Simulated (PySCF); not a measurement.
# C₄H₃ClO: a look at the electrons

For C₄H₃ClO, the scripts below pull one bond apart with RHF, UHF and CASSCF, localise its valence orbitals and compute its lowest excited states.

Program: PySCF 2.14.0. Level of theory: levels as typed in each script, gas phase, geometry from GFN2-xTB. These are calculated values, not measurements.

## (1) Starting geometry

SMILES `C#CCC(=O)Cl`, 9 atoms, charge 0, spin multiplicity 1.

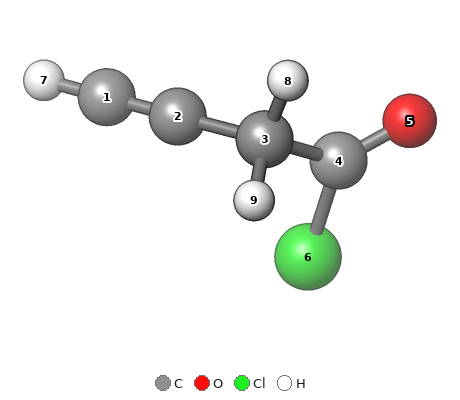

The structure; carbon grey, oxygen red, chlorine green, hydrogen white; atoms are numbered from 1 in the order of the file.

As a file:

```xyz
9

C    -2.5812   -0.4590   -0.4400
C    -1.6925    0.1505    0.0781
C    -0.6030    0.8915    0.6862
C     0.6883    0.5831   -0.0174
O     1.3949    1.3351   -0.5962
Cl    1.0972   -1.1326    0.0857
H    -3.3706   -0.9896   -0.8821
H    -0.7937    1.9659    0.6155
H    -0.5165    0.6010    1.7369
```

## (2) Stretching a bond (def2-svp)

Input file input.py:

```python
import numpy as np
from pyscf import gto, scf, mcscf

mol = gto.M(atom='''
C     -2.58120    -0.45902    -0.44001
C     -1.69255     0.15055     0.07814
C     -0.60298     0.89148     0.68622
C      0.68829     0.58309    -0.01741
O      1.39489     1.33510    -0.59620
Cl     1.09719    -1.13262     0.08574
H     -3.37058    -0.98959    -0.88209
H     -0.79368     1.96585     0.61554
H     -0.51649     0.60098     1.73692
''', basis='def2-svp', charge=0, spin=0, verbose=4)
# stretch the bond between atoms 4 and 6, from long to short, fragments rigid
a, b, move = 3, 5, [5]
xyz = mol.atom_coords(unit='Angstrom')
u = xyz[b] - xyz[a]
r0 = np.linalg.norm(u)
rows, last, dm_u = [], None, None
for r in [4.98, 3.92, 3.2, 2.76, 2.4, 2.14, 1.96, 1.78, 1.64]:
    new = xyz.copy()
    new[move] += u / r0 * (r - r0)
    m = mol.set_geom_(new, unit='Angstrom', inplace=False)
    rhf = scf.RHF(m).density_fit(auxbasis='def2-universal-jkfit').run()
    uhf = scf.UHF(m).density_fit(auxbasis='def2-universal-jkfit').newton()
    if dm_u is None:
        c = rhf.mo_coeff
        h = m.nelectron // 2 - 1
        ca, cb = c.copy(), c.copy()
        ca[:, h], cb[:, h] = (c[:, h] + c[:, h + 1]) / 2**.5, (c[:, h] - c[:, h + 1]) / 2**.5
        dm_u = np.array([x[:, :h + 1] @ x[:, :h + 1].T for x in (ca, cb)])
    uhf.kernel(dm0=dm_u)
    for _ in range(3):
        c, _, stable, _ = uhf.stability(return_status=True)
        if stable:
            break
        uhf.kernel(c, uhf.mo_occ)
    dm_u = uhf.make_rdm1()
    mc = mcscf.CASSCF(rhf, 2, 2)
    mc.natorb = True
    mc.fix_spin_(ss=0)
    guess = mcscf.addons.make_natural_orbitals(uhf)[1] if last is None else mcscf.project_init_guess(mc, last.mo_coeff, last.mol)
    mc.kernel(guess)
    last = mc
    act = slice(mc.ncore, mc.ncore + mc.ncas)
    print('r %.3f  RHF %.6f  UHF %.6f  <S^2> %.3f  CASSCF %.6f  occupations' % (r, rhf.e_tot, uhf.e_tot, uhf.spin_square()[0], mc.e_tot), mc.mo_occ[act].round(4))
    rows.append((new, rhf.e_tot, uhf.e_tot, uhf.spin_square()[0], mc.e_tot, mc.mo_occ[act], mc.mo_coeff[:, act], dm_u[0] - dm_u[1], rhf.converged and uhf.converged and mc.converged))
    np.savez('result.npz', **{k: [row[i] for row in rows] for i, k in enumerate('xyz rhf uhf s2 cas occ c spin ok'.split())})
```

The run is started by

```console
OMP_NUM_THREADS=1 python input.py
```

Log:

```text
[ENV] PYSCF_TMPDIR <dir>
[ENV] PYSCF_MAX_MEMORY 1375
[INPUT] verbose = 4
[INPUT] num. atoms = 9
[INPUT] num. electrons = 52
[INPUT] charge = 0
[INPUT] spin (= nelec alpha-beta = 2S) = 0
[INPUT] symmetry False subgroup None
[INPUT] Mole.unit = angstrom
[INPUT] Symbol           X                Y                Z      unit          X                Y                Z       unit  Magmom
[INPUT]  1 C     -2.581200000000  -0.459020000000  -0.440010000000 AA   -4.877761072727  -0.867422085698  -0.831498392070 Bohr   0.0
[INPUT]  2 C     -1.692550000000   0.150550000000   0.078140000000 AA   -3.198455952133   0.284498268053   0.147663199374 Bohr   0.0
[INPUT]  3 C     -0.602980000000   0.891480000000   0.686220000000 AA   -1.139467058590   1.684653045527   1.296767861199 Bohr   0.0
[INPUT]  4 C      0.688290000000   0.583090000000  -0.017410000000 AA    1.300679594277   1.101880405973  -0.032900131829 Bohr   0.0
[INPUT]  5 O      1.394890000000   1.335100000000  -0.596200000000 AA    2.635960073895   2.522973348907  -1.126654715466 Bohr   0.0
[INPUT]  6 Cl     1.097190000000  -1.132620000000   0.085740000000 AA    2.073388606612  -2.140341603205   0.162025117920 Bohr   0.0
[INPUT]  7 H     -3.370580000000  -0.989590000000  -0.882090000000 AA   -6.369473080937  -1.870054075608  -1.666908517218 Bohr   0.0
[INPUT]  8 H     -0.793680000000   1.965850000000   0.615540000000 AA   -1.499837830545   3.714918101976   1.163202018715 Bohr   0.0
[INPUT]  9 H     -0.516490000000   0.600980000000   1.736920000000 AA   -0.976024646077   1.135687606341   3.282303100280 Bohr   0.0

nuclear repulsion = 249.627820137879
number of shells = 47
number of NR pGTOs = 177
number of NR cGTOs = 103
basis = def2-svp
ecp = {}
New geometry
   1 C     -2.581200000000  -0.459020000000  -0.440010000000 AA   -4.877761072727  -0.867422085698  -0.831498392070 Bohr
   2 C     -1.692550000000   0.150550000000   0.078140000000 AA   -3.198455952133   0.284498268053   0.147663199374 Bohr
   3 C     -0.602980000000   0.891480000000   0.686220000000 AA   -1.139467058590   1.684653045527   1.296767861199 Bohr
   4 C      0.688290000000   0.583090000000  -0.017410000000 AA    1.300679594277   1.101880405973  -0.032900131829 Bohr
   5 O      1.394890000000   1.335100000000  -0.596200000000 AA    2.635960073895   2.522973348907  -1.126654715466 Bohr
   6 Cl     1.840853303875  -4.252968660043   0.273338116397 AA    3.478708579825  -8.036945983839   0.516534179395 Bohr
   7 H     -3.370580000000  -0.989590000000  -0.882090000000 AA   -6.369473080937  -1.870054075608  -1.666908517218 Bohr
   8 H     -0.793680000000   1.965850000000   0.615540000000 AA   -1.499837830545   3.714918101976   1.163202018715 Bohr
   9 H     -0.516490000000   0.600980000000   1.736920000000 AA   -0.976024646077   1.135687606341   3.282303100280 Bohr

******** <class 'pyscf.df.df_jk.DFRHF'> ********
method = DFRHF
initial guess = minao
damping factor = 0
level_shift factor = 0
DIIS = <class 'pyscf.scf.diis.CDIIS'>
diis_start_cycle = 1
diis_space = 8
diis_damp = 0
SCF conv_tol = 1e-09
SCF conv_tol_grad = None
SCF max_cycles = 50
direct_scf = False
Set gradient conv threshold to 3.16228e-05
Initial guess from minao.
******** <class 'pyscf.df.df.DF'> ********
auxbasis = def2-universal-jkfit
init E= -687.75587354277
[... the frontier-level lines of each cycle are left out ...]
cycle= 1 E= -686.677304178304  delta_E= 1.08  |g|= 0.955  |ddm|= 3.05
cycle= 2 E= -682.565548890866  delta_E= 4.11  |g|=  2.3  |ddm|= 4.58
cycle= 3 E= -686.832120456406  delta_E= -4.27  |g|= 0.656  |ddm|= 4.52
cycle= 4 E= -686.903857530247  delta_E= -0.0717  |g|= 0.333  |ddm|= 0.379
cycle= 5 E= -686.933543943438  delta_E= -0.0297  |g|= 0.121  |ddm|= 0.36
cycle= 6 E= -686.939436221163  delta_E= -0.00589  |g|= 0.0398  |ddm|= 0.241
cycle= 7 E= -686.948366021515  delta_E= -0.00893  |g|= 0.0596  |ddm|= 0.603
cycle= 8 E= -686.951502562184  delta_E= -0.00314  |g|= 0.0722  |ddm|= 0.268
cycle= 9 E= -686.952561507706  delta_E= -0.00106  |g|= 0.0494  |ddm|= 0.045
cycle= 10 E= -686.954717477345  delta_E= -0.00216  |g|= 0.0148  |ddm|= 0.314
cycle= 11 E= -686.954715371953  delta_E= 2.11e-06  |g|= 0.0134  |ddm|= 0.0361
cycle= 12 E= -686.95478068443  delta_E= -6.53e-05  |g|= 0.0027  |ddm|= 0.0491
cycle= 13 E= -686.954784699354  delta_E= -4.01e-06  |g|= 0.00158  |ddm|= 0.00902
cycle= 14 E= -686.954785610155  delta_E= -9.11e-07  |g|= 0.000683  |ddm|= 0.00245
cycle= 15 E= -686.954785842978  delta_E= -2.33e-07  |g|= 0.000143  |ddm|= 0.00157
cycle= 16 E= -686.9547859158  delta_E= -7.28e-08  |g|= 0.000101  |ddm|= 0.00112
cycle= 17 E= -686.954785983637  delta_E= -6.78e-08  |g|= 8.81e-05  |ddm|= 0.00123
cycle= 18 E= -686.954786059375  delta_E= -7.57e-08  |g|= 8e-05  |ddm|= 0.00149
cycle= 19 E= -686.95478620901  delta_E= -1.5e-07  |g|= 7.1e-05  |ddm|= 0.00335
cycle= 20 E= -686.954786424707  delta_E= -2.16e-07  |g|= 4.71e-05  |ddm|= 0.00676
cycle= 21 E= -686.954786524896  delta_E= -1e-07  |g|= 3.17e-05  |ddm|= 0.00672
cycle= 22 E= -686.954786532964  delta_E= -8.07e-09  |g|= 1.49e-05  |ddm|= 0.00195
cycle= 23 E= -686.954786533471  delta_E= -5.07e-10  |g|= 3.44e-06  |ddm|= 0.000474
Extra cycle  E= -686.95478653348  delta_E= -8.41e-12  |g|= 2.48e-06  |ddm|= 8.53e-06
converged SCF energy = -686.95478653348

******** <class 'pyscf.soscf.newton_ah.SecondOrderDFUHF'> ********
method = SecondOrderDFUHF
initial guess = minao
damping factor = 0
level_shift factor = 0
DIIS = <class 'pyscf.scf.diis.CDIIS'>
diis_start_cycle = 1
diis_space = 8
diis_damp = 0
SCF conv_tol = 1e-09
SCF conv_tol_grad = None
SCF max_cycles = 50
direct_scf = False
number electrons alpha = 26  beta = 26
******** <class 'pyscf.df.df_jk.DFUHF'> Newton solver flags ********
SCF tol = 1e-09
conv_tol_grad = None
max. SCF cycles = 50
direct_scf = False
max_cycle_inner = 12
max_stepsize = 0.05
ah_start_tol = 1e+09
ah_level_shift = 0
ah_conv_tol = 1e-12
ah_lindep = 1e-14
ah_start_cycle = 1
ah_max_cycle = 40
ah_grad_trust_region = 2.5
kf_interval = 4
kf_trust_region = 5
canonicalization = True
Set conv_tol_grad to 3.16228e-05
******** <class 'pyscf.df.df.DF'> ********
auxbasis = def2-universal-jkfit
Initial guess E= -687.078140532438  |g|= 0.126186
macro= 0  E= -687.105415562152  delta_E= -0.027275  |g|= 0.0343852  3 KF 12 JK
macro= 1  E= -687.10552965274  delta_E= -0.000114091  |g|= 0.00216706  4 KF 21 JK
macro= 2  E= -687.105739610797  delta_E= -0.000209958  |g|= 0.000154472  5 KF 29 JK
macro= 3  E= -687.105741783888  delta_E= -2.17309e-06  |g|= 0.000174487  2 KF 15 JK
macro= 4  E= -687.105743324011  delta_E= -1.54012e-06  |g|= 6.58822e-05  3 KF 23 JK
macro= 5  E= -687.10574332431  delta_E= -2.98996e-10  |g|= 1.87133e-05  1 KF 3 JK
Canonicalize SCF orbitals
...
Initial guess E= -687.180517983295  |g|= 0.0421454
macro= 0  E= -687.181505752126  delta_E= -0.000987769  |g|= 0.000156404  3 KF 12 JK
macro= 1  E= -687.181505752125  delta_E= 1.59162e-12  |g|= 8.6681e-06  1 KF 2 JK
Canonicalize SCF orbitals
macro X = 2  E=-687.181505752125  |g|= 8.6681e-06  total 5 KF 17 JK
converged SCF energy = -687.181505752125  <S^2> = 4.5372062e-10  2S+1 = 1
uhf_internal: lowest eigs of H = [0.06082656 0.1059446  0.20714596]
<class 'pyscf.soscf.newton_ah.SecondOrderDFUHF'> wavefunction is stable in the internal stability analysis

******** <class 'pyscf.mcscf.df.DFCASSCF'> ********
CAS (1e+1e, 2o), ncore = 25, nvir = 76
max_cycle_macro = 50
max_cycle_micro = 4
conv_tol = 1e-07
conv_tol_grad = None
orbital rotation max_stepsize = 0.02
orbital rotation threshold for CI restart = 0.01
augmented hessian ah_max_cycle = 30
augmented hessian ah_conv_tol = 1e-12
augmented hessian ah_linear dependence = 1e-14
augmented hessian ah_level shift = 1e-08
augmented hessian ah_start_tol = 2.5
augmented hessian ah_start_cycle = 3
augmented hessian ah_grad_trust_region = 3
kf_trust_region = 3
kf_interval = 4
ci_response_space = 4
ci_grad_trust_region = 3
with_dep4 0
natorb = True
canonicalization = True
sorting_mo_energy = False
ao2mo_level = 2
internal_rotation = False
******** <class 'pyscf.fci.addons.SpinPenaltyFCISolver'> ********
max. cycles = 50
conv_tol = 1e-08
davidson only = True
linear dependence = 1e-12
level shift = 0.001
max iter space = 12
nroots = 1
pspace_size = 400
spin = None
DFCASCI/DFCASSCF: density fitting for JK matrix and 2e integral transformation
CASCI E = -687.151600096730  S^2 = 0.0000000
Set conv_tol_grad to 0.000316228
macro iter   1 ( 13 JK    4 micro), CASSCF E = -687.195158404923  dE = -4.35583082e-02  S^2 = 0.0000000
               |grad[o]|=0.748  |grad[c]|=0.0345  |ddm|=0.00859  |maxRot[o]|=0.0692
macro iter   2 ( 14 JK    4 micro), CASSCF E = -687.195215213046  dE = -5.68081227e-05  S^2 = 0.0000000
               |grad[o]|=0.0152  |grad[c]|=0.00175  |ddm|=0.00242  |maxRot[o]|=0.062
macro iter   3 ( 13 JK    3 micro), CASSCF E = -687.195225662740  dE = -1.04496942e-05  S^2 = 0.0000000
               |grad[o]|=0.00116  |grad[c]|=0.000322  |ddm|=0.000419  |maxRot[o]|=0.0191
macro iter   4 (  5 JK    1 micro), CASSCF E = -687.195225973439  dE = -3.10699079e-07  S^2 = 0.0000000
               |grad[o]|=0.000142  |grad[c]|=0.000247  |ddm|=0.000104  |maxRot[o]|=0.00349
macro iter   5 (  4 JK    1 micro), CASSCF E = -687.195225984175  dE = -1.07354481e-08  S^2 = 0.0000000
               |grad[o]|=6.98e-05  |grad[c]|=4.91e-05  |ddm|=2.55e-05  |maxRot[o]|=0.000408
1-step CASSCF converged in   5 macro ( 49 JK  13 micro) steps
CASSCF canonicalization
Natural occ [1.98290216 0.01709784]
Natural orbital (expansion on meta-Lowdin AOs) in CAS space
               #1        #2
0 C 1s           0.00003   0.00002
0 C 2s           0.00196   0.00005
0 C 3s           0.00088  -0.00321
0 C 2px          0.00022   0.01723
0 C 2py          0.00085  -0.01812
0 C 2pz          0.00316  -0.01079
0 C 3px         -0.00031  -0.00256
0 C 3py          0.00157  -0.00093
0 C 3pz          0.00189  -0.00239
0 C 3dxy         0.00019   0.00033
0 C 3dyz         0.00052  -0.00156
0 C 3dz^2        0.00039  -0.00114
0 C 3dxz         0.00008  -0.00020
0 C 3dx2-y2     -0.00093   0.00180
1 C 1s           0.00015  -0.00002
1 C 2s           0.00817  -0.00207
1 C 3s           0.00778  -0.01099
1 C 2px          0.01643  -0.00434
1 C 2py         -0.01045   0.00317
1 C 2pz         -0.00471   0.00241
1 C 3px          0.00937  -0.00853
1 C 3py         -0.00543  -0.00144
1 C 3pz         -0.00174   0.00640
1 C 3dxy        -0.00056   0.00297
1 C 3dyz        -0.00070  -0.00099
1 C 3dz^2       -0.00186   0.00313
1 C 3dxz        -0.00103   0.00517
1 C 3dx2-y2      0.00098  -0.00195
2 C 1s           0.00033   0.00010
2 C 2s           0.04072  -0.03208
2 C 3s           0.00683  -0.00006
2 C 2px          0.04100  -0.06391
2 C 2py         -0.01419   0.05461
2 C 2pz         -0.01966   0.02693
2 C 3px          0.00466   0.01027
2 C 3py         -0.02613   0.03648
2 C 3pz          0.00275  -0.01561
2 C 3dxy        -0.00424   0.02161
2 C 3dyz         0.00208  -0.01199
2 C 3dz^2       -0.00037   0.00384
2 C 3dxz        -0.00098   0.00454
2 C 3dx2-y2      0.00154  -0.00744
3 C 1s          -0.00802  -0.00138
3 C 2s          -0.30785   0.40653
3 C 3s           0.02914  -0.06568
3 C 2px         -0.13067   0.14727
3 C 2py          0.49054  -0.52427
3 C 2pz         -0.01933   0.01444
3 C 3px          0.02492  -0.03175
3 C 3py         -0.06432   0.11682
3 C 3pz          0.00038  -0.00721
3 C 3dxy         0.02255  -0.06890
3 C 3dyz         0.00453  -0.01359
3 C 3dz^2        0.02750  -0.08479
3 C 3dxz        -0.00527   0.00762
3 C 3dx2-y2      0.04606  -0.13408
4 O 1s          -0.00049   0.00012
4 O 2s           0.01708   0.00375
4 O 3s          -0.00467   0.00617
4 O 2px          0.02789  -0.08458
4 O 2py         -0.06112   0.14577
4 O 2pz         -0.00383   0.02330
4 O 3px          0.02363  -0.03460
4 O 3py         -0.03391   0.04766
4 O 3pz         -0.00810   0.01240
4 O 3dxy         0.00188  -0.00836
4 O 3dyz        -0.00205   0.00892
4 O 3dz^2       -0.00104   0.00316
4 O 3dxz        -0.00060  -0.00771
4 O 3dx2-y2     -0.00194   0.01752
5 Cl 1s          0.00003  -0.00031
5 Cl 2s          0.00253  -0.00082
5 Cl 3s          0.01048  -0.27601
5 Cl 4s          0.04993  -0.10967
5 Cl 2px         0.00257   0.00050
5 Cl 2py        -0.01087  -0.00206
5 Cl 2pz         0.00072   0.00012
5 Cl 3px         0.17870   0.13182
5 Cl 3py        -0.75988  -0.56849
5 Cl 3pz         0.05402   0.03944
5 Cl 4px        -0.00780  -0.01620
5 Cl 4py         0.05169   0.04784
5 Cl 4pz        -0.00481  -0.00199
5 Cl 3dxy        0.03252  -0.03167
5 Cl 3dyz        0.00569  -0.01318
5 Cl 3dz^2       0.03813  -0.04614
5 Cl 3dxz       -0.00544  -0.00048
5 Cl 3dx2-y2     0.06090  -0.06921
6 H 1s           0.00054  -0.00053
6 H 2s          -0.00035  -0.00035
6 H 2px          0.00007  -0.00009
6 H 2py          0.00020  -0.00044
6 H 2pz          0.00003   0.00008
7 H 1s          -0.03941   0.04113
7 H 2s          -0.01415   0.01504
7 H 2px         -0.00183   0.01311
7 H 2py         -0.00167   0.00136
7 H 2pz          0.00097  -0.00706
8 H 1s           0.01333  -0.00546
8 H 2s           0.00544  -0.01252
8 H 2px          0.00374  -0.00550
8 H 2py         -0.00026  -0.00179
8 H 2pz         -0.00054  -0.00322
<CAS-nat-orb|mo-hf>  26     17       0.45980926
<CAS-nat-orb|mo-hf>  27     33       0.66256511
CASSCF energy = -687.195225984175
CASCI E = -687.195225984175  E(CI) = -2.08229258466031  S^2 = 0.0000000
r 1.640  RHF -687.181506  UHF -687.181506  <S^2> 0.000  CASSCF -687.195226  occupations [1.9829 0.0171]
```

Run time: 4.7 min. Hardware: 1 thread of Intel Xeon Platinum 8559C (Emerald Rapids), shared host; peak memory 0.29 GiB.

## (3) What the saved matrices give

Energies in eV, each from its own lowest point:

```csv
C4–Cl6 (Å),RHF,UHF,CASSCF,⟨S²⟩ (UHF),unpaired electrons (CASSCF)
4.98,6.39,2.28,2.96,1.02,2.00
3.92,5.37,2.27,2.92,1.01,1.90
3.20,4.00,2.20,2.67,0.97,1.19
2.76,2.82,2.02,2.10,0.81,0.41
2.40,1.67,1.57,1.28,0.36,0.10
2.14,0.81,0.81,0.60,0.00,0.03
1.96,0.28,0.28,0.17,0.00,0.01
1.78,0.00,0.00,0.00,0.00,0.01
1.64,0.22,0.22,0.30,0.00,0.00
```

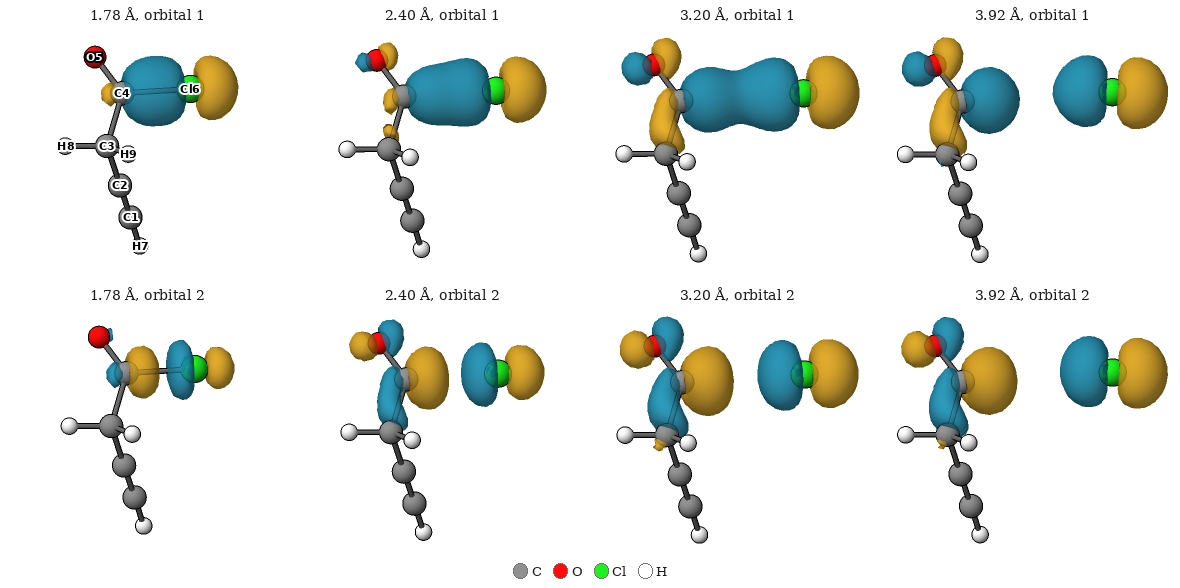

Rigid stretch of the C4–Cl6 bond. The two CASSCF(2,2) natural orbitals nearest half filling (orbital 1 the more occupied).

> How do the occupations change along the stretch?

1.78 Å: 1.97 and 0.03; 2.40 Å: 1.88 and 0.12; 3.20 Å: 1.48 and 0.52; 3.92 Å: 1.16 and 0.84. At the longest distance computed (4.98 Å) they are 1.02 and 0.98, and the effective number of unpaired electrons is 2.0.

> Where does the UHF solution part from RHF?

Between 2.14 Å (⟨S²⟩ = 0, the two coincide) and 2.40 Å (⟨S²⟩ = 0.36); at 4.98 Å ⟨S²⟩ is 1.02 and UHF lies 4.1 eV below RHF.

> How much energy does the stretch cost?

By CASSCF, 3.0 eV from the lowest point of the scan (1.78 Å) to 4.98 Å; RHF gives 6.4 eV from its own lowest point. The fragments aren't relaxed and dynamic correlation is missing, so this isn't a bond dissociation energy.

(Continued in part 2 of 3.)
